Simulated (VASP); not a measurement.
Geometry relaxation, with input and output: Ga$_{10}$H$_{2}$N$_{10}$O (part 1 of 5)

The run: geometry relaxation of Ga$_{10}$H$_{2}$N$_{10}$O (slab, 46 atoms in the cell). Method and program: Kohn-Sham DFT of a periodic cell, PBE, VASP PAW PBE potentials, recommended (VASP 6.6.1).

The run did not end well.

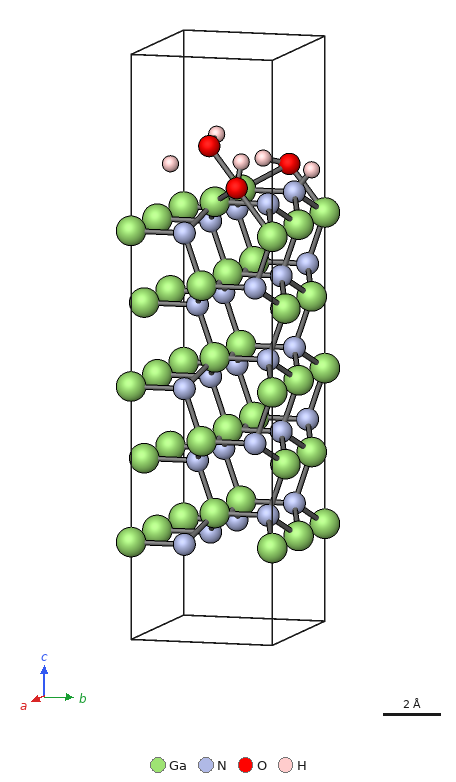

Fig. 1: The structure as given in the input (ball-and-stick view of the cell of the calculation, with the vacuum cut short, seen slightly off an axis). An atom can appear more than once, as a periodic image.

**INCAR**
```
SYSTEM = Ga10H2N10O
PREC     = Accurate       ! precision mode
ENCUT    = 450            ! plane-wave cutoff, eV
EDIFF    = 1E-6           ! SCF threshold, eV
ISMEAR   = 0              ! smearing method
SIGMA    = 0.03           ! smearing width, eV
LREAL    = .False.        ! projectors in reciprocal space
LASPH    = .True.         ! aspherical terms in the spheres
NELM     = 60             ! most SCF steps
ALGO     = Normal         ! electronic algorithm
ISIF     = 2              ! what is computed and relaxed
LWAVE    = .False.        ! write WAVECAR
LCHARG   = .False.        ! write CHGCAR
GGA      = PE             ! functional
IBRION   = 2              ! ionic algorithm
NSW      = 40             ! ionic steps
EDIFFG   = -0.01          ! ionic threshold
```

**KPOINTS**
```
Automatic mesh
0
Gamma
  4 4 1
  0 0 0
```

**POSCAR**
```
Ga10H2N10O
1.0
    6.3780000000      0.0000000000      0.0000000000
    0.0000000000      5.1850000000      0.0000000000
    0.0000000000      0.0000000000     29.8087750633
Ga N O H
20 20 2 4
Selective dynamics
Direct
    0.0000000000      0.0000000000      0.2683773480  F F F
    0.5000000000      0.0000000000      0.2683773480  F F F
    0.2500000000      0.5000000000      0.2992603683  F F F
    0.7500000000      0.5000000000      0.2992603683  F F F
    0.2500000000      0.0000000000      0.3610264088  T T T
    0.7500000000      0.0000000000      0.3610264088  T T T
    0.0000000000      0.5000000000      0.3919094291  T T T
    0.5000000000      0.5000000000      0.3919094291  T T T
    0.0000000000      0.0000000000      0.4536754696  T T T
    0.5000000000      0.0000000000      0.4536754696  T T T
    0.2500000000      0.5000000000      0.4845584899  T T T
    0.7500000000      0.5000000000      0.4845584899  T T T
    0.2500000000      0.0000000000      0.5463245304  T T T
    0.7500000000      0.0000000000      0.5463245304  T T T
    0.0000000000      0.5000000000      0.5772075507  T T T
    0.5000000000      0.5000000000      0.5772075507  T T T
    0.0000000000      0.0000000000      0.6389735912  T T T
    0.5000000000      0.0000000000      0.6389735912  T T T
    0.2500000000      0.5000000000      0.6698566114  T T T
    0.7500000000      0.5000000000      0.6698566114  T T T
    0.0000000000      0.3770000000      0.2683773480  F F F
    0.5000000000      0.3770000000      0.2683773480  F F F
    0.2500000000      0.8770000000      0.2992603683  F F F
    0.7500000000      0.8770000000      0.2992603683  F F F
    0.2500000000      0.3770000000      0.3610264088  T T T
    0.7500000000      0.3770000000      0.3610264088  T T T
    0.0000000000      0.8770000000      0.3919094291  T T T
    0.5000000000      0.8770000000      0.3919094291  T T T
    0.0000000000      0.3770000000      0.4536754696  T T T
    0.5000000000      0.3770000000      0.4536754696  T T T
    0.2500000000      0.8770000000      0.4845584899  T T T
    0.7500000000      0.8770000000      0.4845584899  T T T
    0.2500000000      0.3770000000      0.5463245304  T T T
    0.7500000000      0.3770000000      0.5463245304  T T T
    0.0000000000      0.8770000000      0.5772075507  T T T
    0.5000000000      0.8770000000      0.5772075507  T T T
    0.0000000000      0.3770000000      0.6389735912  T T T
    0.5000000000      0.3770000000      0.6389735912  T T T
    0.2500000000      0.8770000000      0.6698566114  T T T
    0.7500000000      0.8770000000      0.6698566114  T T T
    0.2500000000      0.2742862329      0.7200691962  T T T
    0.0000000000     -0.2518490452      0.6950002647  T T T
    0.1088899341      0.2742862329      0.7301333467  T T T
    0.2500000000      0.9993606211      0.6970771179  T T T
    0.0818762869     -0.4070421808      0.7032104688  T T T
   -0.0632190330     -0.2437612148      0.7245629600  T T T
```

Hardware: 4 threads of Intel Xeon @ 2.50GHz (Skylake/Cascade Lake), 128 GiB of memory available, shared host.

Run as:
```bash
cat potpaw_PBE.64/Ga_d/POTCAR potpaw_PBE.64/N/POTCAR potpaw_PBE.64/O/POTCAR potpaw_PBE.64/H/POTCAR > POTCAR
mpirun -np 4 vasp_std > vasp.out
```

**OSZICAR**
```
N       E                     dE             d eps       ncg     rms          rms(c)
DAV:   1     0.578623557696E+04    0.57862E+04   -0.14387E+05  4680   0.220E+03
DAV:   2     0.136284656375E+04   -0.44234E+04   -0.42043E+04  4664   0.640E+02
DAV:   3    -0.600628090995E+02   -0.14229E+04   -0.13479E+04  5968   0.262E+02
DAV:   4    -0.288233347002E+03   -0.22817E+03   -0.22420E+03  5808   0.102E+02
DAV:   5    -0.305319034966E+03   -0.17086E+02   -0.16998E+02  7152   0.300E+01    0.367E+01
DAV:   6    -0.256174632311E+03    0.49144E+02   -0.15964E+02  8032   0.676E+01    0.106E+01
DAV:   7    -0.258132663838E+03   -0.19580E+01   -0.31104E+01  5320   0.141E+01    0.913E+00
DAV:   8    -0.257782346168E+03    0.35032E+00   -0.36070E+00  6544   0.157E+01    0.374E+00
DAV:   9    -0.257662948952E+03    0.11940E+00   -0.99692E-01  5664   0.843E+00    0.111E+00
DAV:  10    -0.257674092934E+03   -0.11144E-01   -0.34997E-01  5988   0.422E+00    0.770E-01
DAV:  11    -0.257671954435E+03    0.21385E-02   -0.10696E-01  6704   0.245E+00    0.408E-01
DAV:  12    -0.257672470468E+03   -0.51603E-03   -0.34378E-02  5568   0.117E+00    0.247E-01
DAV:  13    -0.257671715326E+03    0.75514E-03   -0.15288E-02  5552   0.112E+00    0.151E-01
DAV:  14    -0.257672578596E+03   -0.86327E-03   -0.63580E-03  5832   0.628E-01    0.101E-01
DAV:  15    -0.257673793995E+03   -0.12154E-02   -0.26813E-03  6736   0.372E-01    0.475E-02
DAV:  16    -0.257675145729E+03   -0.13517E-02   -0.14404E-03  5872   0.177E-01    0.320E-02
DAV:  17    -0.257675805377E+03   -0.65965E-03   -0.55938E-04  6080   0.160E-01    0.232E-02
DAV:  18    -0.257676558273E+03   -0.75290E-03   -0.15772E-04  5528   0.129E-01    0.166E-02
DAV:  19    -0.257677034004E+03   -0.47573E-03   -0.95131E-05  6376   0.488E-02    0.122E-02
DAV:  20    -0.257677208804E+03   -0.17480E-03   -0.33063E-05  5688   0.346E-02    0.712E-03
DAV:  21    -0.257677338894E+03   -0.13009E-03   -0.16057E-05  6032   0.345E-02    0.449E-03
DAV:  22    -0.257677381001E+03   -0.42107E-04   -0.70398E-06  4936   0.156E-02    0.369E-03
DAV:  23    -0.257677423163E+03   -0.42162E-04   -0.41887E-06  3928   0.993E-03    0.259E-03
DAV:  24    -0.257677471135E+03   -0.47973E-04   -0.21536E-06  3664   0.918E-03    0.168E-03
DAV:  25    -0.257677524511E+03   -0.53376E-04   -0.24567E-06  3656   0.645E-03    0.130E-03
DAV:  26    -0.257677552211E+03   -0.27700E-04   -0.84958E-07  3520   0.467E-03    0.880E-04
DAV:  27    -0.257677573750E+03   -0.21539E-04   -0.69410E-07  3384   0.394E-03    0.729E-04
DAV:  28    -0.257677585467E+03   -0.11717E-04   -0.39273E-07  3264   0.216E-03    0.385E-04
DAV:  29    -0.257677589245E+03   -0.37780E-05   -0.20220E-07  3360   0.170E-03    0.172E-04
DAV:  30    -0.257677590187E+03   -0.94210E-06   -0.87652E-08  3424   0.122E-03
   1 F= -.25767759E+03 E0= -.25767759E+03  d E =-.257678E+03
       N       E                     dE             d eps       ncg     rms          rms(c)
DAV:   1    -0.227232142605E+03    0.30445E+02   -0.23099E+03  5184   0.102E+02    0.267E+01
DAV:   2    -0.256463195856E+03   -0.29231E+02   -0.30122E+02  6200   0.528E+01    0.123E+01
DAV:   3    -0.255412650353E+03    0.10505E+01   -0.19655E+01  5624   0.251E+01    0.103E+01
DAV:   4    -0.255281262726E+03    0.13139E+00   -0.64110E+00  6472   0.120E+01    0.630E+00
DAV:   5    -0.255252602277E+03    0.28660E-01   -0.16332E+00  6120   0.101E+01    0.396E+00
DAV:   6    -0.255260432330E+03   -0.78301E-02   -0.70607E-01  6648   0.403E+00    0.169E+00
DAV:   7    -0.255261204166E+03   -0.77184E-03   -0.21029E-01  6400   0.333E+00    0.307E-01
DAV:   8    -0.255267949670E+03   -0.67455E-02   -0.80023E-02  5568   0.146E+00    0.272E-01
DAV:   9    -0.255269477637E+03   -0.15280E-02   -0.21729E-02  5384   0.839E-01    0.215E-01
DAV:  10    -0.255269227673E+03    0.24996E-03   -0.56613E-03  6312   0.810E-01    0.538E-02
DAV:  11    -0.255269638458E+03   -0.41078E-03   -0.39279E-03  5448   0.313E-01    0.426E-02
DAV:  12    -0.255269747413E+03   -0.10896E-03   -0.14148E-03  5808   0.222E-01    0.296E-02
DAV:  13    -0.255269785902E+03   -0.38489E-04   -0.27421E-04  5936   0.104E-01    0.250E-02
DAV:  14    -0.255269811629E+03   -0.25727E-04   -0.11390E-04  6568   0.602E-02    0.803E-03
DAV:  15    -0.255269842187E+03   -0.30559E-04   -0.35263E-05  5608   0.456E-02    0.895E-03
DAV:  16    -0.255269859891E+03   -0.17703E-04   -0.11702E-05  5784   0.239E-02    0.400E-03
DAV:  17    -0.255269869306E+03   -0.94158E-05   -0.12029E-05  5680   0.121E-02    0.236E-03
DAV:  18    -0.255269875088E+03   -0.57819E-05   -0.11653E-06  3632   0.977E-03    0.179E-03
DAV:  19    -0.255269884437E+03   -0.93487E-05   -0.69488E-07  3368   0.527E-03    0.845E-04
DAV:  20    -0.255269890765E+03   -0.63284E-05   -0.58862E-07  3360   0.344E-03    0.637E-04
DAV:  21    -0.255269896146E+03   -0.53809E-05   -0.35435E-07  3248   0.318E-03    0.455E-04
DAV:  22    -0.255269900981E+03   -0.48345E-05   -0.39341E-07  3416   0.277E-03    0.327E-04
DAV:  23    -0.255269903336E+03   -0.23550E-05   -0.20191E-07  3304   0.131E-03    0.243E-04
DAV:  24    -0.255269904732E+03   -0.13959E-05   -0.16163E-07  3312   0.151E-03    0.245E-04
DAV:  25    -0.255269905316E+03   -0.58411E-06   -0.96227E-08  3504   0.101E-03
   2 F= -.25526991E+03 E0= -.25526991E+03  d E =0.240768E+01
       N       E                     dE             d eps       ncg     rms          rms(c)
DAV:   1    -0.252769155632E+03    0.25007E+01   -0.83836E+02  5264   0.613E+01    0.115E+01
DAV:   2    -0.260313629055E+03   -0.75445E+01   -0.85395E+01  6136   0.240E+01    0.546E+00
DAV:   3    -0.260182854826E+03    0.13077E+00   -0.54726E+00  5464   0.135E+01    0.448E+00
DAV:   4    -0.260110780740E+03    0.72074E-01   -0.16484E+00  6728   0.667E+00    0.246E+00
DAV:   5    -0.260105952221E+03    0.48285E-02   -0.47649E-01  5704   0.486E+00    0.138E+00
DAV:   6    -0.260103904552E+03    0.20477E-02   -0.16498E-01  6552   0.234E+00    0.652E-01
DAV:   7    -0.260105582293E+03   -0.16777E-02   -0.55368E-02  6024   0.200E+00    0.221E-01
DAV:   8    -0.260107493113E+03   -0.19108E-02   -0.28625E-02  5880   0.750E-01    0.124E-01
DAV:   9    -0.260108095374E+03   -0.60226E-03   -0.81227E-03  6096   0.698E-01    0.102E-01
DAV:  10    -0.260108086539E+03    0.88349E-05   -0.23639E-03  6776   0.266E-01    0.371E-02
DAV:  11    -0.260108189680E+03   -0.10314E-03   -0.11119E-03  5896   0.119E-01    0.319E-02
DAV:  12    -0.260108192016E+03   -0.23365E-05   -0.14300E-04  5888   0.787E-02    0.160E-02
DAV:  13    -0.260108200387E+03   -0.83715E-05   -0.66305E-05  5992   0.476E-02    0.636E-03
DAV:  14    -0.260108210528E+03   -0.10141E-04   -0.15845E-05  5624   0.296E-02    0.333E-03
DAV:  15    -0.260108223340E+03   -0.12812E-04   -0.58928E-06  5056   0.122E-02    0.325E-03
DAV:  16    -0.260108229735E+03   -0.63946E-05   -0.31758E-06  4416   0.121E-02    0.139E-03
DAV:  17    -0.260108237034E+03   -0.72997E-05   -0.91471E-07  3216   0.995E-03    0.105E-03
DAV:  18    -0.260108248124E+03   -0.11090E-04   -0.10846E-06  3352   0.747E-03    0.134E-03
DAV:  19    -0.260108252436E+03   -0.43114E-05   -0.46988E-07  3288   0.385E-03    0.873E-04
DAV:  20    -0.260108255289E+03   -0.28532E-05   -0.20214E-07  3264   0.275E-03    0.442E-04
DAV:  21    -0.260108257065E+03   -0.17760E-05   -0.15543E-07  3288   0.207E-03    0.423E-04
DAV:  22    -0.260108258216E+03   -0.11510E-05   -0.10080E-07  3256   0.130E-03    0.393E-04
DAV:  23    -0.260108259074E+03   -0.85847E-06   -0.59746E-08  3288   0.108E-03
   3 F= -.26010826E+03 E0= -.26010826E+03  d E =-.243067E+01
       N       E                     dE             d eps       ncg     rms          rms(c)
DAV:   1    -0.255453079201E+03    0.46552E+01   -0.64227E+02  5220   0.546E+01    0.838E+00
DAV:   2    -0.259989086566E+03   -0.45360E+01   -0.49378E+01  5792   0.237E+01    0.372E+00
DAV:   3    -0.260081222283E+03   -0.92136E-01   -0.48423E+00  5776   0.178E+01    0.263E+00
DAV:   4    -0.260209654998E+03   -0.12843E+00   -0.17387E+00  6360   0.592E+00    0.204E+00
DAV:   5    -0.260220526317E+03   -0.10871E-01   -0.39457E-01  5808   0.418E+00    0.862E-01
DAV:   6    -0.260224452514E+03   -0.39262E-02   -0.11962E-01  6384   0.233E+00    0.373E-01
DAV:   7    -0.260226357906E+03   -0.19054E-02   -0.49441E-02  6168   0.146E+00    0.205E-01
DAV:   8    -0.260227308123E+03   -0.95022E-03   -0.16071E-02  5344   0.709E-01    0.150E-01
DAV:   9    -0.260227598787E+03   -0.29066E-03   -0.62320E-03  6064   0.587E-01    0.546E-02
DAV:  10    -0.260227915960E+03   -0.31717E-03   -0.30633E-03  5976   0.283E-01    0.302E-02
DAV:  11    -0.260228032874E+03   -0.11691E-03   -0.83997E-04  5832   0.140E-01    0.187E-02
DAV:  12    -0.260228064594E+03   -0.31720E-04   -0.14048E-04  5312   0.105E-01    0.116E-02
DAV:  13    -0.260228093232E+03   -0.28638E-04   -0.60108E-05  6808   0.365E-02    0.572E-03
DAV:  14    -0.260228114848E+03   -0.21615E-04   -0.16464E-05  5088   0.220E-02    0.251E-03
DAV:  15    -0.260228125510E+03   -0.10663E-04   -0.48545E-06  4504   0.152E-02    0.149E-03
DAV:  16    -0.260228131088E+03   -0.55777E-05   -0.20323E-06  3720   0.857E-03    0.101E-03
DAV:  17    -0.260228135989E+03   -0.49011E-05   -0.68396E-07  3248   0.534E-03    0.520E-04
DAV:  18    -0.260228138852E+03   -0.28628E-05   -0.39026E-07  3312   0.330E-03    0.449E-04
DAV:  19    -0.260228140997E+03   -0.21453E-05   -0.24468E-07  3104   0.300E-03    0.366E-04
DAV:  20    -0.260228142309E+03   -0.13115E-05   -0.18562E-07  3272   0.136E-03    0.190E-04
DAV:  21    -0.260228143007E+03   -0.69843E-06   -0.11606E-07  3368   0.159E-03
   4 F= -.26022814E+03 E0= -.26022814E+03  d E =-.119884E+00
       N       E                     dE             d eps       ncg     rms          rms(c)
DAV:   1    -0.260306336360E+03   -0.78194E-01   -0.17321E+02  5008   0.272E+01    0.300E+00
DAV:   2    -0.261293107076E+03   -0.98677E+00   -0.10633E+01  5960   0.110E+01    0.200E+00
DAV:   3    -0.261306887341E+03   -0.13780E-01   -0.10321E+00  5544   0.600E+00    0.126E+00
DAV:   4    -0.261317902068E+03   -0.11015E-01   -0.31558E-01  6328   0.322E+00    0.752E-01
DAV:   5    -0.261321609340E+03   -0.37073E-02   -0.10099E-01  5488   0.244E+00    0.432E-01
DAV:   6    -0.261326121568E+03   -0.45122E-02   -0.53150E-02  6432   0.120E+00    0.197E-01
DAV:   7    -0.261327092341E+03   -0.97077E-03   -0.13966E-02  5536   0.708E-01    0.124E-01
DAV:   8    -0.261327573831E+03   -0.48149E-03   -0.65196E-03  6608   0.390E-01    0.529E-02
DAV:   9    -0.261327681153E+03   -0.10732E-03   -0.11560E-03  5464   0.299E-01    0.242E-02
DAV:  10    -0.261327745535E+03   -0.64382E-04   -0.54772E-04  6824   0.117E-01    0.130E-02
DAV:  11    -0.261327769032E+03   -0.23497E-04   -0.97955E-05  5280   0.596E-02    0.726E-03
DAV:  12    -0.261327780932E+03   -0.11900E-04   -0.28157E-05  5408   0.429E-02    0.385E-03
DAV:  13    -0.261327790821E+03   -0.98897E-05   -0.14596E-05  5512   0.234E-02    0.224E-03
```

**Parts of OUTCAR**
```
SYSTEM = Ga10H2N10O
   PREC = Accurate
   ENCUT = 450
   EDIFF = 1E-6
   ISMEAR = 0
   LREAL = .False.
   LASPH = .True.
   NELM = 60
   ISIF = 2
   GGA = PE
   IBRION = 2
   NSW = 40
   EDIFFG = -0.01

 ion  position               nearest neighbor table
   1  0.000  0.000  0.268-  23 1.95  24 1.95  21 1.95
   2  0.500  0.000  0.268-  23 1.95  24 1.95  22 1.95
   3  0.250  0.500  0.299-  25 1.95  22 1.95  21 1.95  23 1.95
   4  0.750  0.500  0.299-  26 1.95  22 1.95  21 1.95  24 1.95
   5  0.250  0.000  0.361-  23 1.95  27 1.95  28 1.95  25 1.95
   6  0.750  0.000  0.361-  24 1.95  27 1.95  28 1.95  26 1.95
   7  0.000  0.500  0.392-  29 1.95  26 1.95  25 1.95  27 1.95
   8  0.500  0.500  0.392-  30 1.95  26 1.95  25 1.95  28 1.95
   9  0.000  0.000  0.454-  27 1.95  31 1.95  32 1.95  29 1.95
  10  0.500  0.000  0.454-  28 1.95  31 1.95  32 1.95  30 1.95
  11  0.250  0.500  0.485-  33 1.95  30 1.95  29 1.95  31 1.95
  12  0.750  0.500  0.485-  34 1.95  30 1.95  29 1.95  32 1.95
  13  0.250  0.000  0.546-  31 1.95  35 1.95  36 1.95  33 1.95
  14  0.750  0.000  0.546-  32 1.95  35 1.95  36 1.95  34 1.95
  15  0.000  0.500  0.577-  37 1.95  34 1.95  33 1.95  35 1.95
  16  0.500  0.500  0.577-  38 1.95  34 1.95  33 1.95  36 1.95
  17  0.000  0.000  0.639-  39 1.95  40 1.95  35 1.95  37 1.95  42 2.12
  18  0.500  0.000  0.639-  39 1.95  40 1.95  36 1.95  38 1.95
  19  0.250  0.500  0.670-  45 1.54  41 1.90  37 1.95  38 1.95  39 1.95  42 2.18
  20  0.750  0.500  0.670-  37 1.95  38 1.95  40 1.95  42 2.18
  21  0.000  0.377  0.268-   3 1.95   4 1.95   1 1.95
  22  0.500  0.377  0.268-   3 1.95   4 1.95   2 1.95
  23  0.250  0.877  0.299-   5 1.95   2 1.95   1 1.95   3 1.95
  24  0.750  0.877  0.299-   6 1.95   2 1.95   1 1.95   4 1.95
  25  0.250  0.377  0.361-   3 1.95   7 1.95   8 1.95   5 1.95
  26  0.750  0.377  0.361-   4 1.95   7 1.95   8 1.95   6 1.95
  27  0.000  0.877  0.392-   9 1.95   6 1.95   5 1.95   7 1.95
  28  0.500  0.877  0.392-  10 1.95   6 1.95   5 1.95   8 1.95
  29  0.000  0.377  0.454-   7 1.95  11 1.95  12 1.95   9 1.95
  30  0.500  0.377  0.454-   8 1.95  11 1.95  12 1.95  10 1.95
  31  0.250  0.877  0.485-  13 1.95  10 1.95   9 1.95  11 1.95
  32  0.750  0.877  0.485-  14 1.95  10 1.95   9 1.95  12 1.95
  33  0.250  0.377  0.546-  11 1.95  15 1.95  16 1.95  13 1.95
  34  0.750  0.377  0.546-  12 1.95  15 1.95  16 1.95  14 1.95
  35  0.000  0.877  0.577-  17 1.95  14 1.95  13 1.95  15 1.95
  36  0.500  0.877  0.577-  18 1.95  14 1.95  13 1.95  16 1.95
  37  0.000  0.377  0.639-  19 1.95  20 1.95  15 1.95  17 1.95
  38  0.500  0.377  0.639-  19 1.95  20 1.95  16 1.95  18 1.95
  39  0.250  0.877  0.670-  44 1.03  18 1.95  17 1.95  19 1.95
  40  0.750  0.877  0.670-  17 1.95  18 1.95  20 1.95
  41  0.250  0.274  0.720-  43 0.95  19 1.90
  42  0.000  0.748  0.695-  46 0.97  45 0.99  17 2.12  19 2.18  20 2.18
  43  0.109  0.274  0.730-  41 0.95
  44  0.250  0.999  0.697-  39 1.03
  45  0.082  0.593  0.703-  42 0.99  19 1.54
  46  0.937  0.756  0.725-  42 0.97

  LATTYP: Found a simple orthorhombic cell.
 ALAT       =     5.1850000000
 B/A-ratio  =     1.2300867888
 C/A-ratio  =     5.7490405137

  Lattice vectors:

 A1 = (   0.0000000000,  -5.1850000000,   0.0000000000)
 A2 = (   6.3780000000,   0.0000000000,   0.0000000000)
 A3 = (   0.0000000000,   0.0000000000,  29.8087750633)

Analysis of symmetry for initial positions (statically):
=====================================================================
 Subroutine PRICEL returns:
 Original cell was already a primitive cell.

 Routine SETGRP: Setting up the symmetry group for a
 simple orthorhombic supercell.

 Subroutine GETGRP returns: Found  1 space group operations
 (whereof  1 operations were pure point group operations)
 out of a pool of  8 trial point group operations.

The static configuration has the point symmetry C_1 .

Analysis of symmetry for dynamics (positions and initial velocities):
=====================================================================
 Subroutine PRICEL returns:
 Original cell was already a primitive cell.
```

Run time: the PBE relaxation behind this (46 atoms in its input) was stopped at its time limit after 3.2 h of wall time on 4 MPI ranks of Intel Xeon Platinum 8259CL (Skylake/Cascade Lake). The machine was shared with other jobs.
